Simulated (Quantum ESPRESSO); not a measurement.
# blue phosphorene, 1 layer, stepped through the field along the normal, part 3 of 4

Wanted: a table for blue phosphorene, 1 layer against the field along the normal, and what can be fitted to it.

Quantum ESPRESSO 7.5; plane-wave DFT, PBE, GBRV ultrasoft pseudopotentials.

So far. Step 2 (Variable-cell relaxation of the reference):  The last row is no step: it is a fresh SCF in the final cell with a new plane-wave basis, +0 meV from the row before.

### Step 5. Band structure, 0 V/Å

Bands along a path place the edges.

File m0.bands.in:

```
&control
  prefix = 'm0.bands'
  outdir = './out'
  pseudo_dir = './pseudo'
  calculation = 'bands'
  tefield = .true.
  dipfield = .true.
/
&system
  ibrav = 0
  nat = 2
  ntyp = 1
  ecutwfc = 40
  ecutrho = 200
  occupations = 'smearing'
  smearing = 'fd'
  degauss = 0.002
  edir = 3
  emaxpos = 0.97
  eopreg = 0.04
  eamp = 0.0
  nbnd = 11
/
&electrons
  conv_thr = 1e-07
  mixing_beta = 0.4
  electron_maxstep = 120
  mixing_mode = 'local-TF'
/
ATOMIC_SPECIES
  P   30.9738  p_pbe_v1.5.uspp.F.UPF
CELL_PARAMETERS angstrom
  3.25302999600000 0.00000000000000 0.00000000000000
  -1.62651499800000 2.81720661600000 0.00000000000000
  0.00000000000000 0.00000000000000 18.24000000000000
ATOMIC_POSITIONS crystal
  P   0.666666666700 0.333333333300 0.465873139800
  P   0.333333333300 0.666666666700 0.534126860200
K_POINTS crystal_b
4
  0.0000000000 0.0000000000 0.0000000000 10
  0.5000000000 0.0000000000 0.0000000000 10
  0.3333333333 0.3333333333 0.0000000000 10
  0.0000000000 0.0000000000 0.0000000000 1
```

On the command line:

```console
$ cp -r out/m0.scf.save out/m0.bands.save
$ cp out/m0.scf.xml out/m0.bands.xml
$ OMP_NUM_THREADS=1 mpirun -n 4 pw.x -nk 4 -in m0.bands.in > m0.bands.out
```

Output:

```text
[banner, memory and clock lines left out]
Program PWSCF v.7.5 starts

          URL

     Presently no symmetry can be used with electric field

     Atomic positions and unit cell read from directory:
     ./out/m0.bands.save/

     G-vector sticks info

     bravais-lattice index     =            0
     lattice parameter (alat)  =       6.1473  a.u.
     unit-cell volume          =    1128.0496 (a.u.)^3
     number of atoms/cell      =            2
     number of atomic types    =            1
     number of electrons       =        10.00
     number of Kohn-Sham states=           11
     kinetic-energy cutoff     =      40.0000  Ry
     charge density cutoff     =     200.0000  Ry
     Exchange-correlation=  SLA  PW   PBX  PBC
                           (   1   4   3   4   0   0   0)

     celldm(1)=   6.147336  celldm(2)=   0.000000  celldm(3)=   0.000000
     celldm(4)=   0.000000  celldm(5)=   0.000000  celldm(6)=   0.000000

     crystal axes: (cart. coord. in units of alat)
               a(1) = (   1.000000   0.000000   0.000000 )
               a(2) = (  -0.500000   0.866025   0.000000 )
               a(3) = (   0.000000   0.000000   5.607080 )

     reciprocal axes: (cart. coord. in units 2 pi/alat)
               b(1) = (  1.000000  0.577350 -0.000000 )
               b(2) = (  0.000000  1.154701  0.000000 )
               b(3) = (  0.000000 -0.000000  0.178346 )

     PseudoPot. # 1 for P  read from file:
     ./pseudo/p_pbe_v1.5.uspp.F.UPF
     Pseudo is Ultrasoft + core correction, Zval =  5.0
     Generated by new atomic code, or converted to UPF format
     Using radial grid of  903 points,  6 beta functions with:
                l(1) =   0
                l(2) =   0
                l(3) =   1
                l(4) =   1
                l(5) =   2
                l(6) =   2
     Q(r) pseudized with  8 coefficients,  rinner =    1.300   1.300   1.300
                                                       1.300   1.300

     atomic species   valence    mass     pseudopotential
     P                 5.00    30.97380     P ( 1.00)

     No symmetry found

   Cartesian axes

     site n.     atom                  positions (alat units)
         1        P      tau(   1) = (   0.5000000   0.2886751   2.6121880  )
         2        P      tau(   2) = (  -0.0000000   0.5773503   2.9948921  )

     number of k points=    31  Fermi-Dirac smearing, width (Ry)=  0.0020
                       cart. coord. in units 2pi/alat
        k(    1) = (   0.0000000   0.0000000   0.0000000), wk =   0.0645161
        k(    2) = (   0.0500000   0.0288675   0.0000000), wk =   0.0645161
        k(    3) = (   0.1000000   0.0577350   0.0000000), wk =   0.0645161
        k(    4) = (   0.1500000   0.0866025   0.0000000), wk =   0.0645161
        k(    5) = (   0.2000000   0.1154701   0.0000000), wk =   0.0645161
        k(    6) = (   0.2500000   0.1443376   0.0000000), wk =   0.0645161
        k(    7) = (   0.3000000   0.1732051   0.0000000), wk =   0.0645161
        k(    8) = (   0.3500000   0.2020726   0.0000000), wk =   0.0645161
        k(    9) = (   0.4000000   0.2309401   0.0000000), wk =   0.0645161
        k(   10) = (   0.4500000   0.2598076   0.0000000), wk =   0.0645161
        k(   11) = (   0.5000000   0.2886751   0.0000000), wk =   0.0645161
        k(   12) = (   0.4833333   0.3175426   0.0000000), wk =   0.0645161
        k(   13) = (   0.4666667   0.3464102   0.0000000), wk =   0.0645161
        k(   14) = (   0.4500000   0.3752777   0.0000000), wk =   0.0645161
        k(   15) = (   0.4333333   0.4041452   0.0000000), wk =   0.0645161
        k(   16) = (   0.4166667   0.4330127   0.0000000), wk =   0.0645161
        k(   17) = (   0.4000000   0.4618802   0.0000000), wk =   0.0645161
        k(   18) = (   0.3833333   0.4907477   0.0000000), wk =   0.0645161
        k(   19) = (   0.3666667   0.5196152   0.0000000), wk =   0.0645161
        k(   20) = (   0.3500000   0.5484828   0.0000000), wk =   0.0645161
        k(   21) = (   0.3333333   0.5773503   0.0000000), wk =   0.0645161
        k(   22) = (   0.3000000   0.5196152   0.0000000), wk =   0.0645161
        k(   23) = (   0.2666667   0.4618802   0.0000000), wk =   0.0645161
        k(   24) = (   0.2333333   0.4041452   0.0000000), wk =   0.0645161
        k(   25) = (   0.2000000   0.3464102   0.0000000), wk =   0.0645161
        k(   26) = (   0.1666667   0.2886751   0.0000000), wk =   0.0645161
        k(   27) = (   0.1333333   0.2309401   0.0000000), wk =   0.0645161
        k(   28) = (   0.1000000   0.1732051   0.0000000), wk =   0.0645161
        k(   29) = (   0.0666667   0.1154701   0.0000000), wk =   0.0645161
        k(   30) = (   0.0333333   0.0577350   0.0000000), wk =   0.0645161
        k(   31) = (   0.0000000   0.0000000   0.0000000), wk =   0.0645161

     Dense  grid:    53765 G-vectors     FFT dimensions: (  27,  27, 160)

     Smooth grid:    38635 G-vectors     FFT dimensions: (  25,  25, 144)

     The potential is recalculated from file :
     ./out/m0.bands.save/charge-density

     negative rho (up, down):  1.717E-04 0.000E+00

     Adding external electric field

     Computed dipole along edir(3) :
        Dipole               -0.0000 Ry au,         -0.0001 Debye
        Dipole field         -0.0000 Ry au,

        Potential amp.        0.0000 Ry
        Total length         33.0899 bohr

     Starting wfcs are    8 randomized atomic wfcs +    3 random wfcs

     Band Structure Calculation
     Davidson diagonalization with overlap

     ethr =  1.00E-09,  avg # of iterations = 73.4

     End of band structure calculation

          k = 0.0000 0.0000 0.0000 (  4845 PWs)   bands (ev):

   -17.5846  -9.8199  -3.8206  -3.3812  -3.3812   0.6538   0.6538   0.6600
     1.9865   2.4119   3.3136

          k = 0.0500 0.0289 0.0000 (  4831 PWs)   bands (ev):

   -17.5435  -9.7905  -3.7954  -3.7486  -3.4800   0.5371   0.7797   1.0130
     2.0390   2.4559   3.3516

          k = 0.1000 0.0577 0.0000 (  4809 PWs)   bands (ev):

   -17.4204  -9.7064  -4.5904  -3.7362  -3.7226   0.2255   1.1028   1.7573
     2.2183   2.5881   3.4604

          k = 0.1500 0.0866 0.0000 (  4811 PWs)   bands (ev):

   -17.2161  -9.5843  -5.5812  -4.0721  -3.6141  -0.1943   1.5024   2.2736
     2.5389   2.8691   3.6583

          k = 0.2000 0.1155 0.0000 (  4791 PWs)   bands (ev):

   -16.9324  -9.4717  -6.5392  -4.4251  -3.4956  -0.6404   1.8526   2.2796
     2.7042   3.2237   4.0313

          k = 0.2500 0.1443 0.0000 (  4819 PWs)   bands (ev):

   -16.5721  -9.5050  -7.2735  -4.7570  -3.4192  -1.0384   1.7110   2.0708
     3.1097   3.5992   4.3819

          k = 0.3000 0.1732 0.0000 (  4817 PWs)   bands (ev):

   -16.1406  -9.9051  -7.5384  -5.0461  -3.4727  -1.3061   1.1035   2.1533
     3.6104   3.9786   4.5715

          k = 0.3500 0.2021 0.0000 (  4819 PWs)   bands (ev):

   -15.6482 -10.6137  -7.3801  -5.2798  -3.7247  -1.3938   0.6219   2.1501
     3.8695   4.2491   4.8856

          k = 0.4000 0.2309 0.0000 (  4824 PWs)   bands (ev):

   -15.1196 -11.3868  -7.0367  -5.4508  -4.1282  -1.3626   0.3222   2.1141
     3.5005   4.9194   5.5086

          k = 0.4500 0.2598 0.0000 (  4840 PWs)   bands (ev):

   -14.6266 -12.0488  -6.6757  -5.5548  -4.5396  -1.3163   0.1957   2.0805
     3.1777   5.6829   6.2272

          k = 0.5000 0.2887 0.0000 (  4828 PWs)   bands (ev):

   -14.3869 -12.3476  -6.5008  -5.5897  -4.7345  -1.3000   0.1703   2.0675
     3.0526   6.4592   6.4796

          k = 0.4833 0.3175 0.0000 (  4836 PWs)   bands (ev):

   -14.3728 -12.3450  -6.5217  -5.6678  -4.7302  -1.1614   0.1549   2.0238
     3.0676   6.4734   6.5167

          k = 0.4667 0.3464 0.0000 (  4832 PWs)   bands (ev):

   -14.3307 -12.3381  -6.6156  -5.8333  -4.7179  -0.7842   0.1037   1.9126
     3.1133   6.5152   6.6148

          k = 0.4500 0.3753 0.0000 (  4830 PWs)   bands (ev):

   -14.2606 -12.3300  -6.8503  -5.9425  -4.7003  -0.2473   0.0030   1.7819
     3.1927   6.5806   6.7478

          k = 0.4333 0.4041 0.0000 (  4826 PWs)   bands (ev):

   -14.1625 -12.3264  -7.2103  -5.9452  -4.6817  -0.1585   0.3760   1.6829
     3.3128   6.6488   6.8987

          k = 0.4167 0.4330 0.0000 (  4816 PWs)   bands (ev):

   -14.0367 -12.3357  -7.6119  -5.8792  -4.6693  -0.3750   1.0211   1.6456
     3.4903   6.5580   6.9864

          k = 0.4000 0.4619 0.0000 (  4822 PWs)   bands (ev):

   -13.8833 -12.3698  -7.9951  -5.7716  -4.6728  -0.6195   1.6135   1.6733
     3.7594   6.1906   7.0797

          k = 0.3833 0.4907 0.0000 (  4844 PWs)   bands (ev):

   -13.7027 -12.4429  -8.3221  -5.6338  -4.7048  -0.8554   1.7557   2.0617
     4.1639   5.8255   7.2607

          k = 0.3667 0.5196 0.0000 (  4828 PWs)   bands (ev):

   -13.4951 -12.5687  -8.5669  -5.4715  -4.7788  -1.0481   1.8802   2.3016
     4.6698   5.6138   7.1557

          k = 0.3500 0.5485 0.0000 (  4826 PWs)   bands (ev):

   -13.2610 -12.7552  -8.7146  -5.2883  -4.9053  -1.1722   2.0362   2.3381
     4.9621   5.8625   6.8477

          k = 0.3333 0.5774 0.0000 (  4806 PWs)   bands (ev):

   -13.0011 -13.0011  -8.7625  -5.0875  -5.0874  -1.2143   2.2143   2.2143
     4.9849   6.4986   6.4987

          k = 0.3000 0.5196 0.0000 (  4836 PWs)   bands (ev):

   -13.6247 -12.4072  -8.5962  -5.5873  -4.6471  -1.0590   1.6988   2.5945
     4.9146   5.8261   6.0070

          k = 0.2667 0.4619 0.0000 (  4820 PWs)   bands (ev):

   -14.3284 -11.7242  -8.1703  -6.1733  -4.1882  -0.6548   1.1001   2.8956
     4.4400   5.3538   5.9546

          k = 0.2333 0.4041 0.0000 (  4834 PWs)   bands (ev):

   -15.0270 -10.9758  -7.5717  -6.7353  -3.7710  -0.0976   0.6010   2.9413
     3.8638   4.9701   5.3580

          k = 0.2000 0.3464 0.0000 (  4832 PWs)   bands (ev):

   -15.6731 -10.2230  -7.1625  -6.8584  -3.4777   0.2960   0.5087   2.7646
     3.4261   4.1963   4.7631

          k = 0.1667 0.2887 0.0000 (  4832 PWs)   bands (ev):

   -16.2413  -9.6324  -7.2655  -6.0773  -3.3699   0.2028   0.9812   2.6645
     3.2013   3.5220   4.1345

          k = 0.1333 0.2309 0.0000 (  4792 PWs)   bands (ev):

   -16.7176  -9.4339  -6.8094  -5.2793  -3.4243   0.2420   1.0959   2.8001
     3.0184   3.1210   3.7398

          k = 0.1000 0.1732 0.0000 (  4794 PWs)   bands (ev):

   -17.0941  -9.5231  -5.9113  -4.5312  -3.5565   0.3293   0.9686   2.4837
     2.8995   2.9368   3.6459

          k = 0.0667 0.1155 0.0000 (  4805 PWs)   bands (ev):

   -17.3658  -9.6712  -4.8459  -3.9170  -3.6918   0.4509   0.8081   2.0510
     2.3527   2.6411   3.5005

          k = 0.0333 0.0577 0.0000 (  4827 PWs)   bands (ev):

   -17.5298  -9.7808  -3.8531  -3.7870  -3.5178   0.5878   0.6951   1.1540
     2.0572   2.4704   3.3640

          k = 0.0000 0.0000 0.0000 (  4845 PWs)   bands (ev):

   -17.5846  -9.8199  -3.8206  -3.3812  -3.3812   0.6538   0.6538   0.6600
     1.9865   2.4119   3.3136

     XML data file, pseudopotentials, collected wavefunctions

                                        0.00s GPU  (     589 calls)
```

It took 11 s on 4 MPI ranks of Arm Neoverse V1, shared host; peak memory 0.24 GiB; 44 s of CPU time.

Read from the output:

```
conduction bottom, on the run's zero : -1.394 eV
gap by band count                    : 1.976 eV
```

Band numbers count within the set of bands kept for display. Electronic bands along the path, in eV, zero at the highest filled level of the SCF mesh; v1 is the highest filled band, c1 the lowest empty one:

```csv
point,v4,v3,v2,v1,c1,c2,c3,c4
Γ,-6.45,-0.45,-0.01,-0.01,4.02,4.02,4.03,5.36
M,-8.98,-3.13,-2.22,-1.36,2.07,3.54,5.44,6.42
K,-9.63,-5.39,-1.72,-1.72,2.16,5.58,5.58,8.35
Γ,-6.45,-0.45,-0.01,-0.01,4.02,4.02,4.03,5.36
```

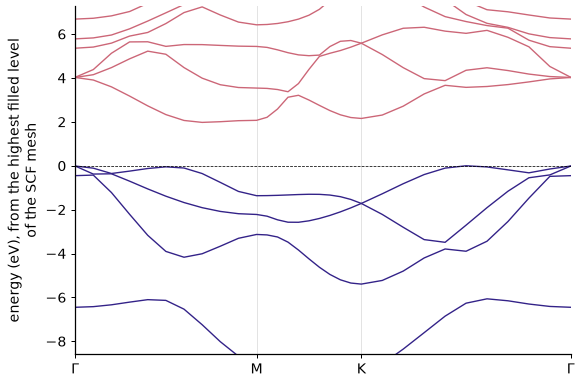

Electronic bands along the path; lines of filled and empty bands in two colours.

Along this path the valence top lies between K and Γ and the conduction bottom between Γ and M.

### Step 6. Self-consistent run, 0.05 V/Å

File m1.scf.in:

```
&control
  prefix = 'm1.scf'
  outdir = './out'
  pseudo_dir = './pseudo'
  calculation = 'scf'
  tprnfor = .true.
  tefield = .true.
  dipfield = .true.
/
&system
  ibrav = 0
  nat = 2
  ntyp = 1
  ecutwfc = 40
  ecutrho = 200
  occupations = 'smearing'
  smearing = 'fd'
  degauss = 0.002
  edir = 3
  emaxpos = 0.97
  eopreg = 0.04
  eamp = 0.00097235
  nbnd = 11
/
&electrons
  conv_thr = 1e-09
  mixing_beta = 0.4
  electron_maxstep = 120
  mixing_mode = 'plain'
  startingpot = 'file'
/
ATOMIC_SPECIES
  P   30.9738  p_pbe_v1.5.uspp.F.UPF
CELL_PARAMETERS angstrom
  3.25302999600000 0.00000000000000 0.00000000000000
  -1.62651499800000 2.81720661600000 0.00000000000000
  0.00000000000000 0.00000000000000 18.24000000000000
ATOMIC_POSITIONS crystal
  P   0.666666666700 0.333333333300 0.465873139800
  P   0.333333333300 0.666666666700 0.534126860200
K_POINTS automatic
  12 12 1 0 0 0
```

On the command line:

```console
$ cp -r out/m0.scf.save out/m1.scf.save
$ OMP_NUM_THREADS=1 mpirun -n 4 pw.x -nk 4 -in m1.scf.in > m1.scf.out
```

Output:

```text
[banner, memory and clock lines left out]
Program PWSCF v.7.5 starts
[...]
number of electrons       =        10.00
     number of Kohn-Sham states=           11
     kinetic-energy cutoff     =      40.0000  Ry
     charge density cutoff     =     200.0000  Ry
[...]
number of k points=    74  Fermi-Dirac smearing, width (Ry)=  0.0020
[...]
Dense  grid:    53765 G-vectors     FFT dimensions: (  27,  27, 160)
[...]
The initial density is read from file :
[...]
negative rho (up, down):  1.717E-04 0.000E+00
[...]
Starting wfcs are    8 randomized atomic wfcs +    3 random wfcs
[...]
negative rho (up, down):  1.713E-04 0.000E+00
[...]
estimated scf accuracy    <       0.00063426 Ry
[...]
negative rho (up, down):  1.713E-04 0.000E+00
[...]
estimated scf accuracy    <       0.00222713 Ry
[...]
negative rho (up, down):  1.715E-04 0.000E+00
[...]
estimated scf accuracy    <       0.00000137 Ry
[...]
negative rho (up, down):  1.715E-04 0.000E+00
[...]
estimated scf accuracy    <       0.00000064 Ry
[...]
negative rho (up, down):  1.716E-04 0.000E+00
[...]
estimated scf accuracy    <       0.00000001 Ry
[...]
negative rho (up, down):  1.716E-04 0.000E+00
[...]
Computed dipole along edir(3) :
        Dipole                0.0180 Ry au,          0.0457 Debye
        Dipole field          0.0002 Ry au,
        E field amplitude [Ha a.u.]:  9.7235E-04
        Potential amp.        0.0511 Ry
        Total length         33.0899 bohr
[...]
the Fermi energy is    -2.1747 ev
!    total energy              =     -31.03212053 Ry
     estimated scf accuracy    <          2.8E-10 Ry
     smearing contrib. (-TS)   =      -0.00000000 Ry
     internal energy E=F+TS    =     -31.03212053 Ry
[...]
one-electron contribution =    -148.64801321 Ry
     hartree contribution      =      75.76316451 Ry
     xc contribution           =     -11.78338051 Ry
     ewald contribution        =      53.63614005 Ry
     electric field correction =      -0.00003137 Ry
     convergence has been achieved in   6 iterations
     negative rho (up, down):  1.716E-04 0.000E+00
[...]
Total force =     0.001911     Total SCF correction =     0.000025
[...]
```

Run time: 17 s. Hardware: 4 MPI ranks; peak memory 0.32 GiB; 68 s of CPU time.

Read from the output:

```
free energy                          : -422.2135 eV
Fermi energy                         : -2.175 eV
dipole along the normal              : 0.009514 e·Å
valence top, on the run's zero       : -3.363 eV
conduction bottom, on the run's zero : -1.376 eV
gap by band count                    : 1.987 eV
```

(Continued in part 4 of 4.)

[Logs are printed without paths, hosts, clocks, repeated set-up lines and the standing remarks that a program may print on its own settings, such as how far it seeks lower states.]

[Hosts, paths, dates, database ids (printed as entryN), source tags and the programs' standing remarks are cut or masked in the printed files.]

[Maps of the electrostatic potential energy from the unnamed code leave out the sawtooth potential of an applied field or a dipole correction, so their vacuum need not be flat; planar profiles and work functions include it.]
